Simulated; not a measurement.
## Run report: Si3O2, single-point calculation

The run: single-point calculation of Si3O2 (P-3m1, 5 atoms in the cell). Method and program: DFT PBE, scalar-relativistic, plane waves, PAW, spin-polarised.

The structure was built on a prototype by a generator; it need not be a known phase. It belongs to a series of runs on one base structure; here: anti-A-type sesquioxide type (P-3m1, No. 164). Figures and captions count atoms from 1; the log counts them from 0 in places.

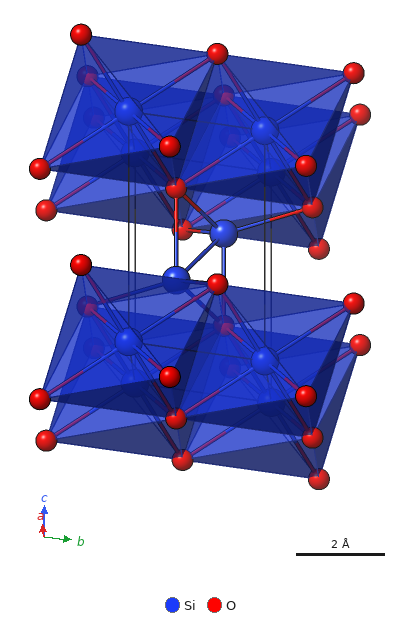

Figure 1. The input geometry (polyhedral view of the cell of the calculation, seen at an oblique angle; polyhedra are completed across the faces of the cell).

The input:
```yaml
crystal:
  lattice:
    - [3.5134382454, 0.0, 0.0]
    - [-1.7567191227, 3.0427267751, 0.0]
    - [0.0, 0.0, 5.466339199]
  atoms:
    - { symbol: Si, position: [0.0, 0.0, 0.0] }
    - { symbol: Si, position: [0.3333333333, 0.6666666667, 0.645] }
    - { symbol: Si, position: [0.6666666667, 0.3333333333, 0.355] }
    - { symbol: O, position: [0.3333333333, 0.6666666667, 0.245], spin: 1.0 }
    - { symbol: O, position: [0.6666666667, 0.3333333333, 0.755], spin: 1.0 }
basis:
  ecutwfc: 420
kpoints:
  mp_grid: { grid: [6, 6, 4] }
hamiltonian:
  xc: pbe
scf:
  occupations: { method: gaussian, width: 0.1 }
  lower_state_search: "off"
output:
  forces: true
  stress: true
  eigenvalues: true
  populations: true
magnetization:
  spin_polarized: true
```

Run as:
```bash
dft run input.yaml --threads 1 --pin off --max-ram 2560MiB --backend cpu --events-out ev --progress --plain --runs-dir out
```

Output:
```
Engine: dft, x86_64-unknown-linux-gnu
Pseudopotentials: kind: paw
Pseudopotential: Si, paw, valence charge 4, recommended cutoff 420 eV (normal), Si.paw
Pseudopotential: O, paw, valence charge 6, recommended cutoff 420 eV (normal), O.paw
Functional definition: PBE
  parameter kappa = 0.804
  parameter beta = 0.06672455060314922
  exchange = pbe_x(kappa = kappa, mu = beta*pi^2/3)
  correlation = pbe_c(beta = beta)
Crystal: 5 atoms, lattice volume = 58.438 Å³
Basis set: ecut = 420 eV, 1105 PW (Γ), exchange–correlation on 48×48×80 points (8 copies of the dense FFT grid, shifted against one another)
Bands: 18, of which v1, the nominal top of the filled ones, is band 12 counted from 1 (11 counted from 0)
Symmetry: 12 space group operations
Space group: P-3m1 (ITA 164), of the structure as read, at distance tolerance 3.9e-5 Å
Magnetic group: BNS 164.85 (UNI 1315), of the structure as read, at distance tolerance 3.9e-5 Å
k-points: 24 of 144
Non-local potential: Si, projectors of the file, l = 0: 2, l = 1: 2, l = 2: 2
Non-local potential: O, projectors of the file, l = 0: 2, l = 1: 2, l = 2: 1
PAW form: soft (Blöchl's): semilocal exchange-correlation on the pseudo side does not see the compensation charge
PAW one-centre angular grid: Si, 110 points (default); XC on 64 Gauss nodes
PAW one-centre angular grid: O, 110 points (default); XC on 64 Gauss nodes
Initial density: superposition of atomic densities (chi_scale 0.1, normalization cell, long waves kept (reshape's long-wave potential 0.06 eV rms))
Starting moments: Σ|m| = 2 μB on 2 of 5 sites
Initial wavefunctions: pseudopotential atomic-orbital guess
Functional: x = pbe(κ = 0.804, μ = 0.2195149727645171), c = pbe(β = 0.06672455060314922)
iter 1 solved again at ethr=2.91e-3 eV; its pass at ethr=3.10e-3 eV (dr2=6.97e-1 eV) is discarded
SCF iter   1: F=—  HF=-3033.750047 eV  |F-HF|=—  |Δ(HF+E_count)|=         —  Δρ=4.54e-2 (↑4.54e-2 ↓2.78e-2)  dr2=7.09e-1  dr2_m=6.58e-1  M=0.613 μB ∫|m|=0.793 μB  β_m=0.30  ethr=2.91e-3  ⟨swp⟩=1.0  Hψ=5904  notcnv=0
preconditioner: auto → Kerker (q_TF=auto, 2.352 Å⁻¹)  [metal: Δε(μ)=0.022 eV  Ē_g=10.834 eV  σ=0.100 eV  W_gap=0.13  n_scr=10 (ndim 8)  ℏωp=23.8 eV  f_vac=0.000  D(μ)=2.95/eV (n_scr^D=22)]
spin=Collinear: Kerker preconditioning applied to the charge; magnetization (m = ρ↑ − ρ↓) channel mixes plain (no charge-response kernel on spin).
SCF iter   2: F=—  HF=-3033.848725 eV  |F-HF|=—  |Δ(HF+E_count)|=   9.87e-2  Δρ=3.06e-2 (↑3.06e-2 ↓2.85e-2)  dr2=2.76e-1  dr2_m=4.45e-1  M=0.486 μB ∫|m|=0.661 μB  β_m=0.30  ethr=2.91e-3  ⟨swp⟩=1.7  Hψ=1016  notcnv=0
SCF iter   3: F=—  HF=-3033.937934 eV  |F-HF|=—  |Δ(HF+E_count)|=   8.92e-2  Δρ=2.50e-2 (↑2.32e-2 ↓2.50e-2)  dr2=9.24e-2  dr2_m=3.04e-1  M=0.381 μB ∫|m|=0.550 μB  β_m=0.30  ethr=1.15e-3  ⟨swp⟩=1.3  Hψ=983  notcnv=0
SCF iter   4: F=—  HF=-3033.996855 eV  |F-HF|=—  |Δ(HF+E_count)|=   5.89e-2  Δρ=1.99e-2 (↑1.99e-2 ↓1.89e-2)  dr2=3.17e-3  dr2_m=2.00e-1  M=0.318 μB ∫|m|=0.467 μB  β_m=0.30  ethr=3.85e-4  ⟨swp⟩=2.2  Hψ=1411  notcnv=0  defer=3
SCF iter   5: F=—  HF=-3034.038492 eV  |F-HF|=—  |Δ(HF+E_count)|=   4.16e-2  Δρ=1.62e-2 (↑1.58e-2 ↓1.62e-2)  dr2=1.51e-3  dr2_m=1.36e-1  M=0.254 μB ∫|m|=0.390 μB  β_m=0.30  ethr=1.32e-5  ⟨swp⟩=2.1  Hψ=1415  notcnv=0  defer=6
SCF iter   6: F=—  HF=-3034.065889 eV  |F-HF|=—  |Δ(HF+E_count)|=   2.74e-2  Δρ=1.33e-2 (↑1.33e-2 ↓1.29e-2)  dr2=1.85e-4  dr2_m=9.23e-2  M=0.204 μB ∫|m|=0.326 μB  β_m=0.30  ethr=6.28e-6  ⟨swp⟩=2.1  Hψ=1421  notcnv=0  defer=6
SCF iter   7: F=—  HF=-3034.083892 eV  |F-HF|=—  |Δ(HF+E_count)|=   1.80e-2  Δρ=1.10e-2 (↑1.06e-2 ↓1.10e-2)  dr2=1.61e-4  dr2_m=6.26e-2  M=0.163 μB ∫|m|=0.271 μB  β_m=0.30  ethr=7.70e-7  ⟨swp⟩=2.6  Hψ=1513  notcnv=0  defer=6
SCF iter   8: F=—  HF=-3034.095883 eV  |F-HF|=—  |Δ(HF+E_count)|=   1.20e-2  Δρ=8.99e-3 (↑8.83e-3 ↓8.99e-3)  dr2=3.53e-5  dr2_m=4.26e-2  M=0.130 μB ∫|m|=0.225 μB  β_m=0.30  ethr=6.72e-7  ⟨swp⟩=2.1  Hψ=1437  notcnv=0  defer=6
SCF iter   9: F=—  HF=-3034.103961 eV  |F-HF|=—  |Δ(HF+E_count)|=   8.08e-3  Δρ=7.36e-3 (↑7.34e-3 ↓7.36e-3)  dr2=2.39e-5  dr2_m=2.89e-2  M=0.104 μB ∫|m|=0.187 μB  β_m=0.30  ethr=1.47e-7  ⟨swp⟩=3.3  Hψ=1750  notcnv=0  defer=17
Mixer restart at iter 9: flushing history
spin-set hold released at iteration 9 (site moments contracting): the magnetisation degrees of freedom join the quasi-Newton model from the next iteration; the mixer history was flushed
SCF iter  10: F=—  HF=-3034.109430 eV  |F-HF|=—  |Δ(HF+E_count)|=   5.47e-3  Δρ=6.06e-3 (↑6.06e-3 ↓6.05e-3)  dr2=2.81e-5  dr2_m=1.96e-2  M=0.083 μB ∫|m|=0.155 μB  β_m=0.46  ethr=9.96e-8  ⟨swp⟩=3.4  Hψ=1757  notcnv=0  defer=17
SCF iter  11: F=—  HF=-3034.120014 eV  |F-HF|=—  |Δ(HF+E_count)|=   1.06e-2  Δρ=1.72e-3 (↑1.68e-3 ↓1.72e-3)  dr2=6.14e-6  dr2_m=1.54e-3  M=0.022 μB ∫|m|=0.049 μB  β_m=0.78  ethr=9.96e-8  ⟨swp⟩=3.3  Hψ=2050  notcnv=0  defer=17
SCF iter  12: F=—  HF=-3034.121030 eV  |F-HF|=—  |Δ(HF+E_count)|=   1.02e-3  Δρ=1.16e-4 (↑1.16e-4 ↓1.10e-4)  dr2=1.66e-6  dr2_m=6.47e-6  M=0.001 μB ∫|m|=0.005 μB  β_m=0.89  ethr=2.56e-8  ⟨swp⟩=3.0  Hψ=2037  notcnv=0  defer=21
SCF iter  13: F=—  HF=-3034.121050 eV  |F-HF|=—  |Δ(HF+E_count)|=   1.97e-5  Δρ=8.67e-5 (↑3.92e-5 ↓8.67e-5)  dr2=6.69e-6  dr2_m=6.00e-7  M=0.001 μB ∫|m|=0.002 μB  β_m=0.69  ethr=6.92e-9  ⟨swp⟩=3.1  Hψ=1693  notcnv=0  defer=22
SCF iter  14: F=—  HF=-3034.121050 eV  |F-HF|=—  |Δ(HF+E_count)|=   5.94e-7  Δρ=2.63e-5 (↑2.63e-5 ↓1.85e-5)  dr2=9.59e-8  dr2_m=2.52e-7  M=0.001 μB ∫|m|=0.001 μB  β_m=0.80  ethr=4.17e-10  ⟨swp⟩=7.0  Hψ=4417  notcnv=0
iter 15 did not close the SCF: its close was put off for a magnetic moment that had not settled (scf_convergence_deferred on its scf_iter line)
SCF iter  15: F=-3034.121050 eV  HF=-3034.121050 eV  |F-HF|=8.15e-8  |Δ(HF+E_count)|=   6.43e-7  Δρ=7.84e-6 (↑7.84e-6 ↓7.56e-6)  dr2=9.81e-10  dr2_m=3.15e-8  M=0.000 μB ∫|m|=0.001 μB  β_m=0.90  ethr=4.00e-10  ⟨swp⟩=5.4  Hψ=3697  notcnv=0
iter 16 did not close the SCF: its close was put off for a magnetic moment that had not settled (scf_convergence_deferred on its scf_iter line)
SCF iter  16: F=-3034.121050 eV  HF=-3034.121050 eV  |F-HF|=2.51e-9  |Δ(HF+E_count)|=   1.54e-7  Δρ=1.45e-6 (↑1.45e-6 ↓1.40e-6)  dr2=3.60e-11  dr2_m=1.09e-9  M=0.000 μB ∫|m|=0.000 μB  β_m=0.95  ethr=4.09e-12  ⟨swp⟩=1.0  Hψ=3159  notcnv=0
iter 17 did not close the SCF: its close was put off for a magnetic moment that had not settled (scf_convergence_deferred on its scf_iter line)
SCF iter  17: F=-3034.121050 eV  HF=-3034.121050 eV  |F-HF|=9.55e-11  |Δ(HF+E_count)|=   4.69e-9  Δρ=3.05e-7 (↑2.70e-7 ↓3.05e-7)  dr2=3.97e-12  dr2_m=4.33e-11  M=0.000 μB ∫|m|=0.000 μB  β_m=0.98  ethr=1.00e-12  ⟨swp⟩=1.1  Hψ=2959  notcnv=0
SCF iter  18: F=-3034.121050 eV  HF=-3034.121050 eV  |F-HF|=9.09e-13  |Δ(HF+E_count)|=  1.72e-10  Δρ=2.59e-8 (↑2.59e-8 ↓2.28e-8)  dr2=1.03e-13  dr2_m=2.86e-13  M=-0.000 μB ∫|m|=0.000 μB  ethr=1.00e-12  ⟨swp⟩=1.0  Hψ=2374  notcnv=0
WARN: the starting moments were not kept: the SCF closed with an absolute magnetisation of 1.1e-6 μB, where they sum to 2 μB in size (2 sites). That is at most 0.1 of that sum. Measured as dr2_m measures the in/out step, that magnetisation stands 9.7e-14 eV from none, at or under the dr2_threshold of 1.0e-7 eV: it is no larger than a step whose dr2_m would equal this threshold. The system may hold no moment; this SCF shows only that its start led to no more than that. To try another start: raise the starting moments (crystal.atoms[].spin, magnetization.per_species, magnetization.initial_magnetization, or on a non-collinear deck that types none of these the spinor_matrix: blocks that start its atoms; where the total moment is fixed, keep their sum and leave initial_magnetization as it is; typed ones take the place of any that the run laid by itself, positive ones on a crystal's lanthanoids without a Hubbard term where scf.initial_density.shell_occupations: [] is typed) or, if the notice of its spin-set hold's release reads "site moments contracting" or "site moments show no strong build", lengthen the hold (scf.mixing.spin_hold: { on: { confirm: 4 } }). Each may lead to a state that holds a moment. A second SCF, from the converged charge density, with the starting moments and any scf.initial_density.shell_occupations laid on it anew, would have followed, and was not run: the deck does not ask for one (magnetization.retry_lost_moments is false, the default). To let it run, set magnetization.retry_lost_moments: true and run the deck again, where that key's refused combinations let it; where memory then withholds it, that run's warning says so.
SCF 1 converged in 18 iterations: F = -3034.121050 eV  dr2 = 1.03e-13
  greatest PAW one-centre occupation: 0.897 electrons in one spin orbital (limit 2), on the O atom at site 4 (counted from 0), in its partial waves of l = 0
```

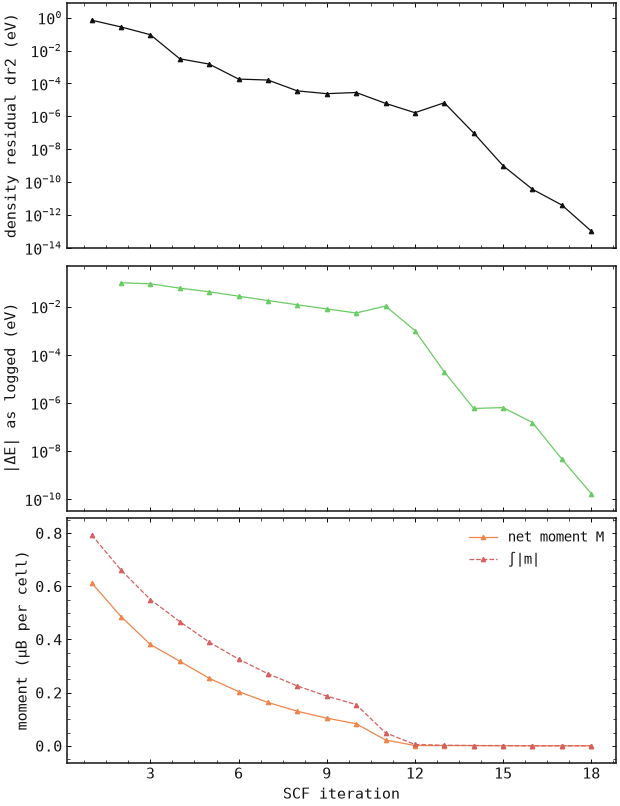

Figure 2. Convergence of the self-consistent field: density residual dr2, size of the energy change and magnetic moment against the SCF iteration. The residual comes down, with one marked jump up, by a factor of about 4, at step 13. The net moment goes from 0.6 to 0.0 μB per cell, and ∫|m| falls to zero.

```
SCF converged after 18 iterations
Magnetization: -0.0000 μB (12.0000 up, 12.0000 down)
Absolute magnetization: 0.0000 μB (∫|ρ↑−ρ↓|, with the PAW one-centre terms)
Spin contamination: 0.0000 ħ² per cell (⟨S²⟩ above its minimum at these occupations)
Per-site moments (μB) at R_I (Å): [(4.5773590259264614e-8, 1.0026676379669506), (-3.816870544602582e-8, 0.8727380848476239), (-3.816870544215478e-8, 0.872738084847624), (2.6264754527370907e-8, 0.872738084847624), (2.6264754603292055e-8, 0.8727380848476239)]
Free energy (F): -3034.121050 eV
Harris-Foulkes:  -3034.121050 eV  (|F-HF|=9.09e-13)
Internal energy: -3034.113250 eV  (E = F + TS)
E sigma→0 (E₀):  -3034.117150 eV
Entropy (-TS):   -0.007801 eV (-1.560 meV/atom)
Fermi energy:    10.820304 eV
--- Per-component energies (eV) ---
  E_band       = 55.135682
  E_kinetic    = 474.296399
  E_local      = -763.802556  (includes V_loc(G=0)·N_el)
  E_nonlocal   = 176.500716
  E_hartree    = 287.279302
  E_xc         = -316.625339
  E_vxc        = -332.799897  (∫ρ·V_xc dr)
  E_paw        = -1849.303699  (= ΣΔE_a)
  E_vpaw       = -73.622231  (= ΣTr[D̂ρ^β])
  E_aug_tail   = 0.004648  (compensation charges beyond the density's cutoff)
  E_ewald      = -1042.462722
  E_smearing   = -0.007801  (= −TS)
  E_closure    = -0.000000  (closes the sum)
  Σ components = -3034.121050   (vs F -3034.121050, Δ=0.00e0)
--- Forces (eV/Å), atoms counted from 1 ---
  atom   1  Si    -0.00000000    -0.00000000     0.00000000
  atom   2  Si     0.00000000     0.00000000     0.64723025
  atom   3  Si     0.00000000    -0.00000000    -0.64723025
  atom   4  O      0.00000000    -0.00000000    -1.86837081
  atom   5  O      0.00000000     0.00000000     1.86837081
  max |Σ_I F_I| component: 4.63e-18 eV/Å
--- Stress (GPa, compression-positive) ---
       21.448320       0.000000       0.000000
        0.000000      21.448320      -0.000000
        0.000000      -0.000000      31.247108
  P = ⅓ Tr σ = 24.7146 GPa (247.146 kbar)
--- Band table (eV; the first three rows and the last of 48) ---
  k-point 0 ↑: bands = ["-10.8505", "-9.9285", "-0.3962", "2.1280", "4.0806", "4.0806", "4.7198", "4.7198", "5.1155", "5.6922", "10.4903", "11.4827", "11.4827", "12.8348", "12.8348", "13.9398", "14.5920", "15.8572"]
  k-point 1 ↑: bands = ["-10.7371", "-10.0745", "-0.1041", "1.6568", "4.1460", "4.1460", "4.6573", "4.6573", "5.5343", "5.8701", "10.3063", "11.2891", "11.2891", "11.9744", "12.8851", "12.8851", "15.3833", "15.4357"]
  k-point 2 ↑: bands = ["-10.5150", "-10.3286", "0.4397", "0.9762", "4.2354", "4.2354", "4.5705", "4.5705", "6.0012", "6.0323", "10.1642", "10.8036", "11.1470", "11.1470", "12.8179", "12.8179", "15.4810", "15.4810"]
  k-point 23 ↓: bands = ["-9.8237", "-9.8237", "0.1684", "0.1684", "0.8785", "1.6067", "4.3715", "4.3715", "7.8673", "8.2601", "8.2601", "10.3449", "10.9490", "10.9490", "12.1716", "14.7416", "14.7416", "15.8659"]
--- Löwdin populations: 5 sites ---
  site symbol       q [e]    m [muB]
     0     Si      3.4828     0.0000
     1     Si      3.4643    -0.0000
     2     Si      3.4643    -0.0000
     3      O      6.5997     0.0000
     4      O      6.5997     0.0000
  spilling = 0.016211 (of n_electrons = 24.000000)
```

File populations.tsv:
```
# site	symbol	l	j	q_up	q_dn
# orbitals = lowdin
# n_electrons = 24.000000
# spilling = 0.016211
0	Si	0_3S	-	0.871584	0.871584
0	Si	1_3P	-	0.869814	0.869814
1	Si	0_3S	-	0.752872	0.752872
1	Si	1_3P	-	0.979294	0.979294
2	Si	0_3S	-	0.752872	0.752872
2	Si	1_3P	-	0.979294	0.979294
3	O	0_2S	-	0.953695	0.953695
3	O	1_2P	-	2.346176	2.346176
4	O	0_2S	-	0.953695	0.953695
4	O	1_2P	-	2.346176	2.346176
```

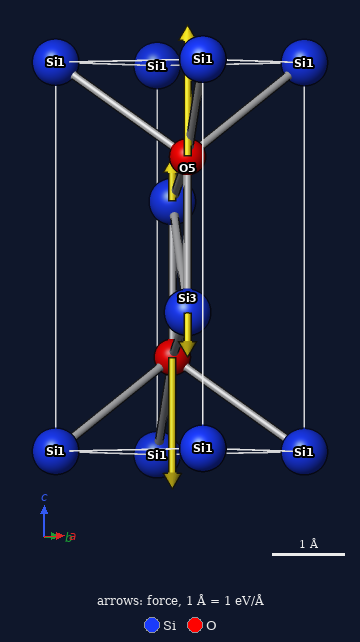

Figure 3. Forces on the atoms as yellow arrows (ball-and-stick view of the cell of the calculation, seen at an oblique angle; atoms are numbered from 1 in the order of the input). The largest act on O4, O5 (1.87 eV/Å); Si2, Si3 (0.65 eV/Å). The geometry is not a stationary point of this energy.

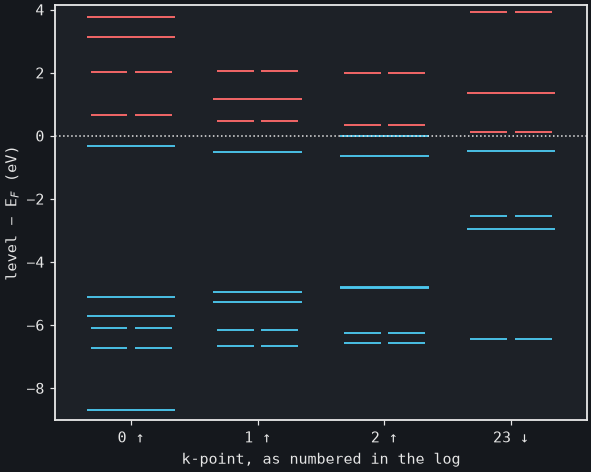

Figure 4. Kohn–Sham levels near the Fermi level (dotted) at the few k-points that the log prints; levels within 0.02 eV of each other stand side by side. The system is metallic on the full mesh.

Summary:

```csv
quantity,value
outcome,converged
space group (tolerance 0.01 Å),P-3m1 (164)
electrons treated,24
free energy,−3034.1211 eV
Fermi energy,10.820 eV
gap on the k-point mesh,none (metallic)
net moment of the cell,0.00 μB
integrated absolute moment,0.00 μB
pressure,24.71 GPa
largest force (length of the vector),1.868 eV/Å
hardware,"1 thread of Intel Xeon @ 2.50GHz (Skylake/Cascade Lake), 192 GiB of memory available, shared host"
wall time,8.1 s
peak memory,0.39 GiB
```

Remarks:

The program warns: some starting moments were not kept. The cell is under a pressure of 25 GPa at this level, so it is not at its equilibrium volume.
